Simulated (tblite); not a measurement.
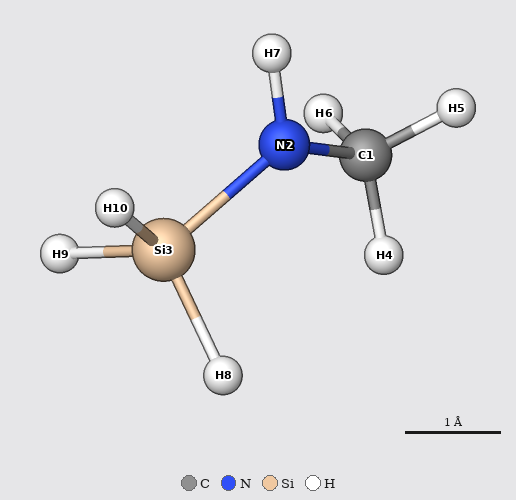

The structure as given in the input (ball-and-stick view, seen at a tilt; atoms are numbered from 1 in the order of the input). Bond lengths as drawn: C–H 1.09 to 1.10 Å, C–N 1.44 Å, H–N 1.01 Å, H–Si 1.46 to 1.47 Å and N–Si 1.72 Å.

# Run report: CH₇NSi, molecular dynamics

- system: CH₇NSi, SMILES CN[SiH3]
- method: GFN2-xTB Langevin dynamics, gas phase (tblite 0.8.0)

It belongs to a series of runs on one base structure; here: H on Si replaced by NHCH3.

Input
```
{"job": {"kind": "md", "xc": "GFN2-xTB", "basis": "xTB", "temperature": 600, "steps": 2000, "every": 50}, "charge": 0, "multiplicity": 1}
C     -1.378070    -0.116366    -0.045278
N     -0.138882     0.618936    -0.110302
Si     1.405357    -0.127733    -0.007391
H     -1.249768    -1.066997    -0.558693
H     -2.174110     0.442335    -0.542216
H     -1.694080    -0.325440     0.983803
H     -0.239910     1.544606     0.278227
H      1.432222    -1.132795    -1.070443
H      1.703788    -0.804871     1.266926
H      2.342337     0.972981    -0.217160
```

The first line tells a small driver script what to run in tblite; the rest is the geometry in Å.

Hardware: 1 CPU thread, shared host.

Command:
```bash
OMP_NUM_THREADS=1 python <driver script> task.json out
```

The program's output
```
t/fs     T/K      E/eV
    0.0   508.5   -282.29906
   25.0   272.8   -281.83993
   50.0   376.9   -281.79413
   75.0   373.6   -281.81440
  100.0   738.8   -281.85666
  125.0   820.0   -281.77993
  150.0   671.2   -281.55502
  175.0   712.9   -281.41742
  200.0   872.4   -281.63230
  225.0   719.6   -281.42809
  250.0   538.9   -281.58260
  275.0   510.8   -281.33836
  300.0   723.7   -281.67633
  325.0   439.2   -281.54665
  350.0   651.6   -281.31711
  375.0  1140.2   -281.70933
  400.0   770.4   -281.53504
  425.0   710.2   -281.35801
  450.0   808.0   -281.08100
  475.0   823.4   -281.44820
  500.0   785.4   -281.21291
  525.0   626.0   -281.02520
  550.0   823.9   -281.48209
  575.0   634.1   -281.32311
  600.0   746.1   -281.62605
  625.0   593.8   -281.27966
  650.0   625.8   -281.59490
  675.0   822.2   -281.71355
  700.0   642.4   -281.63231
  725.0   641.2   -281.56316
  750.0   369.0   -281.47228
  775.0   697.4   -281.70820
  800.0   503.9   -281.73515
  825.0   503.1   -281.89468
  850.0   348.8   -281.96119
  875.0   377.2   -281.86556
  900.0   487.4   -281.83748
  925.0   789.7   -281.62096
  950.0   679.5   -281.05187
  975.0   933.2   -281.17887
 1000.0   927.3   -281.71201
```

Trajectory as extended XYZ (Å, eV, eV/Å), 10 of the 41 frames kept, from step=0 to step=40
```
10
Properties=species:S:1:pos:R:3:forces:R:3 step=0 time_fs=0.0 energy=-282.29906 temperature=508.5
C    -1.3781   -0.1164   -0.0453   -0.0006  -0.0010  -0.0010
N    -0.1389    0.6189   -0.1103    0.0013  -0.0027   0.0009
Si    1.4054   -0.1277   -0.0074    0.0036  -0.0017   0.0030
H    -1.2498   -1.0670   -0.5587    0.0028  -0.0003  -0.0015
H    -2.1741    0.4423   -0.5422   -0.0046   0.0022   0.0000
H    -1.6941   -0.3254    0.9838   -0.0030   0.0005   0.0030
H    -0.2399    1.5446    0.2782    0.0010  -0.0007  -0.0007
H     1.4322   -1.1328   -1.0704    0.0001   0.0023  -0.0085
H     1.7038   -0.8049    1.2669    0.0015   0.0096   0.0017
H     2.3423    0.9730   -0.2172   -0.0020  -0.0082   0.0030
10
Properties=species:S:1:pos:R:3:forces:R:3 step=4 time_fs=100.0 energy=-281.85666 temperature=738.8
C    -1.2443   -0.2258    0.3788   -0.3863  -0.5740  -2.0871
N    -0.2221    0.5297   -0.3377   -0.3313  -0.0798  -0.3819
Si    1.3717   -0.0298   -0.1083   -0.4972  -2.1877  -0.4666
H    -0.9535   -1.2982    0.1689   -0.6838   1.0290   0.5583
H    -2.3194   -0.0553    0.0295    1.4594  -0.0696   0.2004
H    -1.1588    0.0258    1.3950   -0.2652  -0.1215   1.4917
H    -0.3538    1.5233   -0.4819   -0.3807  -0.2725   0.1938
H     1.6293   -1.4105   -0.7415   -0.3629   0.8930   0.1586
H     1.6639   -0.3030    1.2529    0.2177  -0.1157   1.1930
H     2.2255    0.9375   -0.5897    1.2303   1.4986  -0.8601
10
Properties=species:S:1:pos:R:3:forces:R:3 step=9 time_fs=225.0 energy=-281.42809 temperature=719.6
C    -1.1968   -0.4979    0.0165   -0.5505   0.0279   0.2947
N    -0.2776    0.6897    0.0735   -0.1406  -0.8698  -1.5892
Si    1.3874    0.0577   -0.0942   -2.3073  -1.2658   0.9653
H    -0.6497   -1.1466    0.6720   -0.1291  -0.6984   0.4609
H    -1.4275   -1.1440   -0.8885    0.8846   1.3777   0.1577
H    -2.2184   -0.3946    0.4577    0.8137   0.8164  -0.1033
H    -0.5101    1.5304   -0.5061   -0.1097  -1.2856   0.5516
H     1.4454   -1.2460   -0.8174   -0.1342   0.1051   0.1589
H     1.6829   -0.2310    1.2964    0.2779   0.0918   0.1837
H     2.2323    0.7831   -0.8920    1.3952   1.7007  -1.0802
10
Properties=species:S:1:pos:R:3:forces:R:3 step=13 time_fs=325.0 energy=-281.54665 temperature=439.2
C    -1.3261   -0.2643    0.0949   -2.4836  -0.6409   1.1437
N    -0.2387    0.4734   -0.3567    2.5672   0.3077  -0.5605
Si    1.4147    0.0034    0.0395    0.5236   1.3766   1.5398
H    -1.2599   -0.2876    1.1918    0.1197  -0.6918  -0.0254
H    -1.4296   -1.2937   -0.3277    0.2366   0.4682   0.3044
H    -2.3473    0.1946   -0.0177    0.9137   0.0683  -0.5460
H    -0.3807    1.1651   -1.0805   -0.0946  -0.2961   0.0349
H     2.3444    0.2090   -1.1054   -0.5485  -0.3836   0.2155
H     1.6708   -1.1380    1.0156   -0.5937   0.0981  -1.1606
H     2.0317    1.0016    1.1227   -0.6403  -0.3065  -0.9459
10
Properties=species:S:1:pos:R:3:forces:R:3 step=18 time_fs=450.0 energy=-281.08100 temperature=808.0
C    -1.1849   -0.5846    0.4245    0.4100   0.1721   2.2801
N    -0.3068   -0.0529   -0.6025    1.9575   0.5415   0.6292
Si    1.3812    0.3860   -0.0458   -1.2857  -0.3662   2.5262
H    -0.8826   -0.2541    1.4737   -0.4898   0.9694  -0.8366
H    -0.8456   -1.6157    0.6606   -1.1369  -0.1474  -1.3073
H    -2.2992   -0.3408    0.3568    1.6751  -0.8311  -0.4280
H    -0.6772    0.7064   -1.1626   -0.3291  -0.2004   0.2061
H     2.1389    1.1227   -1.0374   -0.0954  -0.3266  -0.2319
H     2.0036   -0.7101    0.9339   -0.4868   0.4095  -1.6046
H     1.3299    1.3199    1.2516   -0.2189  -0.2208  -1.2333
10
Properties=species:S:1:pos:R:3:forces:R:3 step=22 time_fs=550.0 energy=-281.48209 temperature=823.9
C    -1.0165   -0.6981    0.6029   -2.6509  -3.0187  -0.8858
N    -0.2918    0.0173   -0.3325   -1.0401   0.3846  -3.0759
Si    1.2980    0.4556   -0.1983    3.1739  -0.0649   1.4414
H    -1.0836   -0.1976    1.5183    0.3121   0.4992   1.4534
H    -0.7124   -1.8366    0.7553   -0.2111   1.9495  -0.1560
H    -2.0858   -0.7489    0.2185    0.8145  -0.1664   0.5319
H    -0.6034   -0.0448   -1.3419    0.0297  -0.0876   1.7485
H     1.9073    0.0997   -1.4914    0.1246   0.0568   0.1383
H     1.7407   -0.5367    1.0300   -0.1257   1.1888  -1.2197
H     1.6962    1.8983    0.0781   -0.4271  -0.7414   0.0240
10
Properties=species:S:1:pos:R:3:forces:R:3 step=27 time_fs=675.0 energy=-281.71355 temperature=822.2
C    -1.0425   -0.4372    0.7098   -2.6431  -1.4640   0.6728
N    -0.2844   -0.2074   -0.4422    1.1406   0.9310  -1.3288
Si    1.3191    0.4108   -0.2044   -0.3550   0.8378  -0.9498
H    -0.5809   -1.1674    1.3273    1.0993  -1.2361   0.3292
H    -2.0337   -1.0015    0.4472    1.1417   1.5769   0.4643
H    -1.1365    0.3437    1.4885   -0.7219   0.5688  -1.0085
H    -0.7434    0.0551   -1.3306   -0.0391  -0.1718   1.2124
H     1.4013    1.8424    0.4248    0.0216  -1.1683  -0.3180
H     1.7285    0.5216   -1.6531    0.0592  -0.0307   0.7598
H     1.9094   -0.6718    0.5667    0.2968   0.1564   0.1666
10
Properties=species:S:1:pos:R:3:forces:R:3 step=31 time_fs=775.0 energy=-281.70820 temperature=697.4
C    -1.2506   -0.2946    0.5515   -0.0364  -0.4629   1.4951
N    -0.2315   -0.0871   -0.4360   -0.7204   0.5581   0.0544
Si    1.3837    0.2861   -0.1286    2.0379   0.4689  -1.7159
H    -1.4260   -1.3959    0.5463   -0.2521   0.6454   0.7383
H    -2.1973    0.2189    0.4684   -0.4534   0.1351  -1.2845
H    -1.0080    0.1372    1.5719    0.7102  -1.1109  -0.9188
H    -0.5861   -0.2271   -1.3641    0.0497  -0.0227  -0.1784
H     1.4554    0.5563    1.2689    0.1131  -0.0814   0.7148
H     1.8476    1.6217   -0.8416   -0.4410  -1.0893   0.4588
H     2.3903   -0.8283   -0.7019   -1.0075   0.9597   0.6361
10
Properties=species:S:1:pos:R:3:forces:R:3 step=36 time_fs=900.0 energy=-281.83748 temperature=487.4
C    -1.2373   -0.5404    0.3486    0.1931   0.9131  -2.5353
N    -0.2096   -0.1028   -0.6611    0.9950   0.6682   2.2488
Si    1.3658    0.4221    0.0775   -1.4268  -0.2914  -1.2850
H    -2.0571   -1.0440   -0.1574   -0.2611   0.2665  -0.2785
H    -1.5931    0.3888    0.7949   -0.0114  -0.4505   0.4062
H    -0.8668   -1.2775    1.0017    0.6932  -0.4027   1.1718
H    -0.2906   -0.4459   -1.6013   -0.0321  -0.1616   0.2146
H     2.1896   -0.7959    0.1577    0.1201   0.1509   0.2060
H     1.1147    1.0368    1.4185    0.0411  -0.2841  -0.5942
H     1.9826    1.3932   -0.8901   -0.3110  -0.4084   0.4458
10
Properties=species:S:1:pos:R:3:forces:R:3 step=40 time_fs=1000.0 energy=-281.71201 temperature=927.3
C    -1.0414   -0.9423    0.1510    0.9931  -4.2676   1.5282
N    -0.2365   -0.0441   -0.4626    2.0885   2.8580  -3.2154
Si    1.2872    0.5810    0.0831   -0.2725  -0.3543  -0.9167
H    -2.0386   -0.6544    0.1891   -1.9345   0.3238  -0.0166
H    -0.6723   -1.1164    1.2031   -0.4219   0.3196  -0.7640
H    -0.9494   -2.0320   -0.3177   -0.4447   1.5053   0.5415
H    -0.4103    0.1182   -1.4977   -0.0224  -0.4418   1.7590
H     2.2009   -0.5980    0.1639   -0.0436   0.5985   0.1833
H     0.9581    1.3887    1.2133    0.0096   0.0240   1.0911
H     1.6916    1.6860   -0.8216    0.0486  -0.5654  -0.1904
```

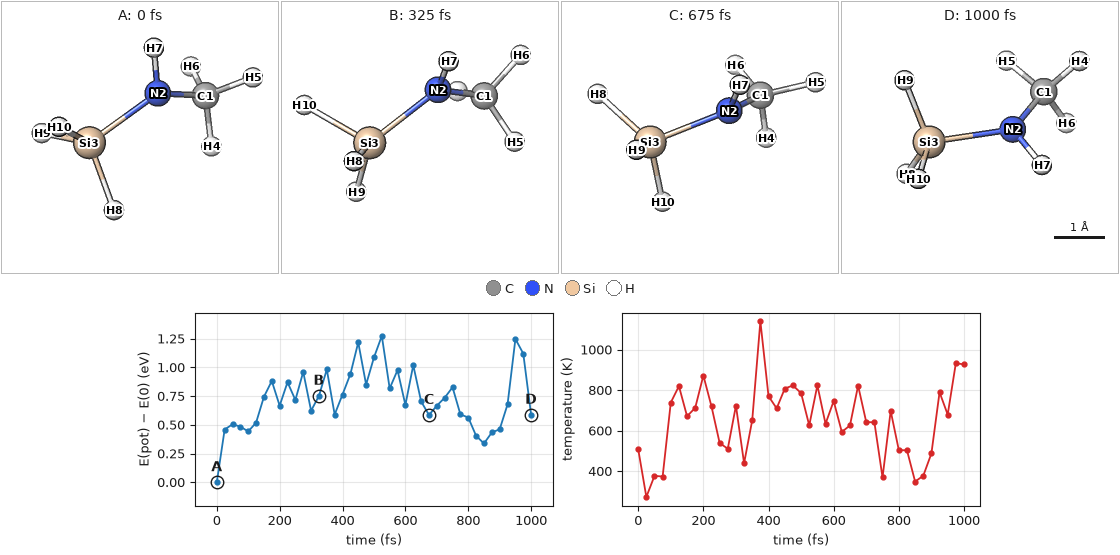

Frames of the molecular dynamics (ball-and-stick, seen at a tilt) above the curves, on which the letters mark them. The trajectory kept here has 41 frames over 1000 fs. The temperature starts at 508 K, ranges from 273 to 1140 K and averages 646 K over the second half. The potential energy ends 0.587 eV above its first value. After an unweighted best fit of the last frame on the first, the root-mean-square displacement is 1.14 Å, and H4 has moved furthest (2.05 Å).

Key numbers

```csv
quantity,value
outcome,finished
mean temperature over the second half,646 K
trajectory,"41 frames kept, 1000 fs"
wall time,18 s
peak memory,0.18 GiB
```
